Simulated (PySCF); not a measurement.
## Run report: CH$_{6}$MgOSi, property calculation

System: CH$_{6}$MgOSi.
Method: HF/cc-pVDZ, RHF (PySCF 2.14.0).

The geometry comes from this level: PBE0-D4/def2-TZVP.

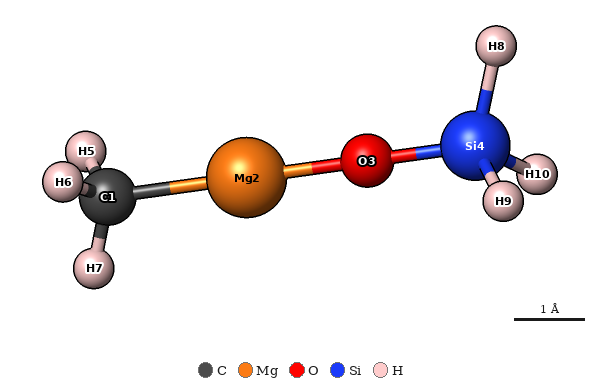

Fig. 1: The structure (ball-and-stick view, seen at a tilt; atoms are numbered from 1 in the order of the input). Sticks mark near contacts. Bond lengths as drawn: C–H 1.09 Å, C–Mg 2.07 Å, H–Si 1.49 Å, Mg–O 1.80 Å and O–Si 1.61 Å.

Input file (job.py)
```python
import numpy
from pyscf import gto, scf, lo

system = gto.Mole()
system.atom = '''
C     -1.033302     4.596381    -2.503509
Mg    -0.266640     1.227755    -0.673120
O      0.403079    -1.701320     0.918785
Si     0.997586    -4.321615     2.344961
H      0.071054     4.782897    -4.241112
H     -0.586949     6.225136    -1.311470
H     -3.028853     4.740378    -3.022617
H      3.758476    -4.627561     2.844794
H     -0.327679    -4.472982     4.832408
H      0.170453    -6.545633     0.816929
'''
system.unit = 'bohr'
system.verbose = 4
system.max_memory = 1860
system.basis = 'cc-pvdz'
system.build()

mf = scf.RHF(system)
mf.conv_tol = 1e-12
mf.kernel()

etot = mf.e_tot
print('Final energy', etot)
dip = mf.dip_moment()
pop, q = mf.mulliken_pop()
quad = mf.quad_moment()
occ = mf.mo_coeff[:, mf.mo_occ > 0]
iaos = lo.vec_lowdin(lo.iao.iao(system, occ), mf.get_ovlp())
c = iaos.T @ mf.get_ovlp() @ occ
pop_iao, q_iao = scf.hf.mulliken_pop(lo.iao.reference_mol(system), (c * mf.mo_occ[mf.mo_occ > 0]) @ c.T, numpy.eye(c.shape[0]), verbose=0)
print('IAO charges', numpy.round(q_iao, 4))
```

Launched with:
```bash
OMP_NUM_THREADS=1 python job.py
```

What the program printed
```
PySCF version 2.14.0

[INPUT] num. atoms = 10
[INPUT] num. electrons = 46
[INPUT] charge = 0
[INPUT] spin (= nelec alpha-beta = 2S) = 0
[INPUT] symmetry False subgroup None
[INPUT] Mole.unit = bohr
[INPUT] Symbol           X                Y                Z      unit          X                Y                Z       unit  Magmom
[INPUT]  1 C     -0.546799870398   2.432300077906  -1.324799910133 AA   -1.033302000000   4.596381000000  -2.503509000000 Bohr   0.0
[INPUT]  2 Mg    -0.141099811520   0.649699966593  -0.356199764214 AA   -0.266640000000   1.227755000000  -0.673120000000 Bohr   0.0
[INPUT]  3 O      0.213300221000  -0.900299772482   0.486200083735 AA    0.403079000000  -1.701320000000   0.918785000000 Bohr   0.0
[INPUT]  4 Si     0.527899777133  -2.286900172370   1.240899921696 AA    0.997586000000  -4.321615000000   2.344961000000 Bohr   0.0
[INPUT]  5 H      0.037600157545   2.531000094578  -2.244299819359 AA    0.071054000000   4.782897000000  -4.241112000000 Bohr   0.0
[INPUT]  6 H     -0.310600034772   3.294200106078  -0.694000036805 AA   -0.586949000000   6.225136000000  -1.311470000000 Bohr   0.0
[INPUT]  7 H     -1.602799982827   2.508500008747  -1.599500033739 AA   -3.028853000000   4.740378000000  -3.022617000000 Bohr   0.0
[INPUT]  8 H      1.988899846990  -2.448799823342   1.505400154562 AA    3.758476000000  -4.627561000000   2.844794000000 Bohr   0.0
[INPUT]  9 H     -0.173400259297  -2.367000139255   2.557200187467 AA   -0.327679000000  -4.472982000000   4.832408000000 Bohr   0.0
[INPUT] 10 H      0.090199843133  -3.463799814646   0.432300209740 AA    0.170453000000  -6.545633000000   0.816929000000 Bohr   0.0

nuclear repulsion = 174.869774412413
number of shells = 38
number of NR pGTOs = 176
number of NR cGTOs = 94
basis = cc-pvdz
ecp = {}

******** <class 'pyscf.scf.hf.RHF'> ********
method = RHF
initial guess = minao
damping factor = 0
level_shift factor = 0
DIIS = <class 'pyscf.scf.diis.CDIIS'>
diis_start_cycle = 1
diis_space = 8
diis_damp = 0
SCF conv_tol = 1e-12
SCF conv_tol_grad = None
SCF max_cycles = 50
direct_scf = True
direct_scf_tol = 1e-13
Set gradient conv threshold to 1e-06
Initial guess from minao.
init E= -604.722719450929
  HOMO = -0.315268955491168  LUMO = -0.0608646226938165  gap/eV = 6.92269
cycle= 1 E= -604.726035349864  delta_E= -0.00332  |g|= 0.675  |ddm|= 2.38
  HOMO = -0.303369177505871  LUMO = 0.0552784156064936  gap/eV = 9.75930
cycle= 2 E= -604.791969513162  delta_E= -0.0659  |g|= 0.504  |ddm|= 0.781
  HOMO = -0.376854011506977  LUMO = 0.049036675806593  gap/eV = 11.58908
cycle= 3 E= -604.841744379881  delta_E= -0.0498  |g|= 0.0515  |ddm|= 0.332
  HOMO = -0.374737815917186  LUMO = 0.0521597860393621  gap/eV = 11.61648
cycle= 4 E= -604.843417588424  delta_E= -0.00167  |g|= 0.00925  |ddm|= 0.0931
  HOMO = -0.376676452015177  LUMO = 0.0516101444612533  gap/eV = 11.65427
cycle= 5 E= -604.843504429684  delta_E= -8.68e-05  |g|= 0.0045  |ddm|= 0.02
  HOMO = -0.375883919954554  LUMO = 0.0515475451156764  gap/eV = 11.63100
cycle= 6 E= -604.843519559727  delta_E= -1.51e-05  |g|= 0.00132  |ddm|= 0.00864
  HOMO = -0.376295350405509  LUMO = 0.051392637387992  gap/eV = 11.63798
cycle= 7 E= -604.843521402001  delta_E= -1.84e-06  |g|= 0.000314  |ddm|= 0.00378
  HOMO = -0.376249203879189  LUMO = 0.0513936703629105  gap/eV = 11.63676
cycle= 8 E= -604.843521470874  delta_E= -6.89e-08  |g|= 5.52e-05  |ddm|= 0.000715
  HOMO = -0.376251099641388  LUMO = 0.0513912668857133  gap/eV = 11.63674
cycle= 9 E= -604.843521473006  delta_E= -2.13e-09  |g|= 1.23e-05  |ddm|= 0.000127
  HOMO = -0.376249531891038  LUMO = 0.0513915247330963  gap/eV = 11.63671
cycle= 10 E= -604.843521473138  delta_E= -1.32e-10  |g|= 2.46e-06  |ddm|= 3.5e-05
  HOMO = -0.376249501688824  LUMO = 0.0513914059424661  gap/eV = 11.63670
cycle= 11 E= -604.843521473141  delta_E= -3.64e-12  |g|= 4.59e-07  |ddm|= 6.19e-06
  HOMO = -0.376249485285244  LUMO = 0.0513914114854077  gap/eV = 11.63670
cycle= 12 E= -604.843521473141  delta_E= 2.27e-13  |g|= 1e-07  |ddm|= 1.02e-06
  HOMO = -0.37624949243962  LUMO = 0.0513914054836015  gap/eV = 11.63670
```

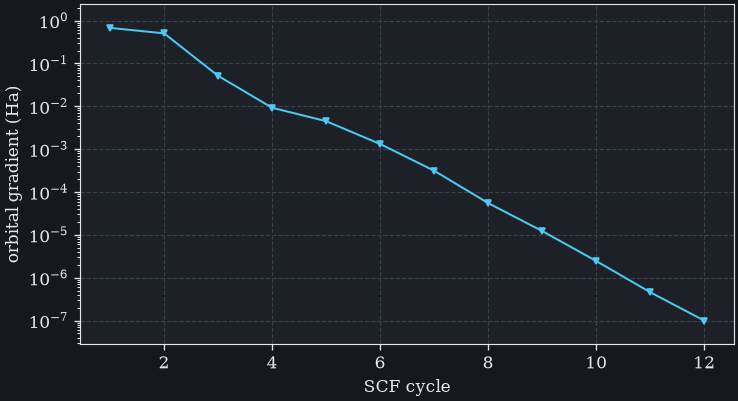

Fig. 2: Convergence of the self-consistent field: orbital gradient against the SCF cycle. The residual falls at every step.

```
Extra cycle  E= -604.843521473143  delta_E= -2.27e-12  |g|= 4.13e-08  |ddm|= 1.91e-07
converged SCF energy = -604.843521473143
Final energy -604.8435214731435
Dipole moment(X, Y, Z, Debye): -0.36330,  1.57639, -0.85734
 ** Mulliken pop  **
pop of  0 C 1s            2.00471
pop of  0 C 2s            0.62662
pop of  0 C 3s            0.48048
pop of  0 C 2px           0.64453
pop of  0 C 2py           0.69158
pop of  0 C 2pz           0.65656
pop of  0 C 3px           0.35222
pop of  0 C 3py           0.48820
pop of  0 C 3pz           0.38718
pop of  0 C 3dxy          0.00088
pop of  0 C 3dyz          0.00570
pop of  0 C 3dz^2         0.00447
pop of  0 C 3dxz          0.00798
pop of  0 C 3dx2-y2       0.00870
pop of  1 Mg 1s           2.00000
pop of  1 Mg 2s           2.00669
pop of  1 Mg 3s           0.44398
pop of  1 Mg 4s           0.06486
pop of  1 Mg 2px          2.00008
pop of  1 Mg 2py          1.99889
pop of  1 Mg 2pz          1.99977
pop of  1 Mg 3px          0.05590
pop of  1 Mg 3py          0.21252
pop of  1 Mg 3pz          0.09611
pop of  1 Mg 4px          0.01757
pop of  1 Mg 4py          0.01126
pop of  1 Mg 4pz          0.01593
pop of  1 Mg 3dxy         0.03958
pop of  1 Mg 3dyz         0.05539
pop of  1 Mg 3dz^2        0.02793
pop of  1 Mg 3dxz         0.01370
pop of  1 Mg 3dx2-y2      0.04525
pop of  2 O 1s            2.00242
pop of  2 O 2s            0.79708
pop of  2 O 3s            0.97666
pop of  2 O 2px           0.97218
pop of  2 O 2py           0.91918
pop of  2 O 2pz           0.95852
pop of  2 O 3px           0.80561
pop of  2 O 3py           0.69639
pop of  2 O 3pz           0.77744
pop of  2 O 3dxy          0.00052
pop of  2 O 3dyz          0.00125
pop of  2 O 3dz^2         0.00032
pop of  2 O 3dxz          0.00017
pop of  2 O 3dx2-y2       0.00098
pop of  3 Si 1s           2.00005
pop of  3 Si 2s           2.01326
pop of  3 Si 3s           0.68981
pop of  3 Si 4s           0.26515
pop of  3 Si 2px          1.99982
pop of  3 Si 2py          2.00044
pop of  3 Si 2pz          1.99998
pop of  3 Si 3px          0.46699
pop of  3 Si 3py          0.39942
pop of  3 Si 3pz          0.44951
pop of  3 Si 4px          0.21549
pop of  3 Si 4py          0.11559
pop of  3 Si 4pz          0.18967
pop of  3 Si 3dxy         0.05991
pop of  3 Si 3dyz         0.09086
pop of  3 Si 3dz^2        0.07729
pop of  3 Si 3dxz         0.05556
pop of  3 Si 3dx2-y2      0.10688
pop of  4 H 1s            0.73725
pop of  4 H 2s            0.19364
pop of  4 H 2px           0.00983
pop of  4 H 2py           0.00772
pop of  4 H 2pz           0.01575
pop of  5 H 1s            0.73729
pop of  5 H 2s            0.19360
pop of  5 H 2px           0.00618
pop of  5 H 2py           0.01569
pop of  5 H 2pz           0.01144
pop of  6 H 1s            0.73732
pop of  6 H 2s            0.19357
pop of  6 H 2px           0.01887
pop of  6 H 2py           0.00771
pop of  6 H 2pz           0.00672
pop of  7 H 1s            0.73887
pop of  7 H 2s            0.42872
pop of  7 H 2px           0.01026
pop of  7 H 2py           0.00050
pop of  7 H 2pz           0.00088
pop of  8 H 1s            0.73885
pop of  8 H 2s            0.42880
pop of  8 H 2px           0.00280
pop of  8 H 2py           0.00039
pop of  8 H 2pz           0.00845
pop of  9 H 1s            0.73890
pop of  9 H 2s            0.42873
pop of  9 H 2px           0.00146
pop of  9 H 2py           0.00677
pop of  9 H 2pz           0.00341
 ** Mulliken atomic charges  **
charge of    0C =     -0.35980
charge of    1Mg =      0.89458
charge of    2O =     -0.90872
charge of    3Si =      0.80431
charge of    4H =      0.03581
charge of    5H =      0.03581
charge of    6H =      0.03580
charge of    7H =     -0.17923
charge of    8H =     -0.17929
charge of    9H =     -0.17927
Traceless quadrupole moment (Debye*A):

IAO charges [-1.0096  1.5548 -1.2748  1.0436  0.1145  0.1145  0.1146 -0.2192 -0.2192
 -0.2192]
```

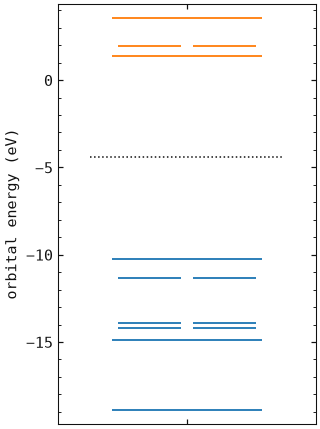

Fig. 3: Orbital energies near the frontier; the dotted line parts filled from empty levels, and levels within 0.02 eV of each other stand side by side. Highest filled −10.24 eV, lowest empty 1.40 eV, 11.64 eV apart.

Summary

| quantity | value |
| --- | --- |
| outcome | converged |
| total energy | −604.843521 hartree |
| basis functions | 94 |
| HOMO | −10.24 eV |
| LUMO | 1.40 eV |
| dipole moment | 1.83 D |
| hardware | 1 thread of Arm Neoverse V1, 24 GiB of memory available, shared host |
| wall time | 2.4 s |
| peak memory | 0.19 GiB |
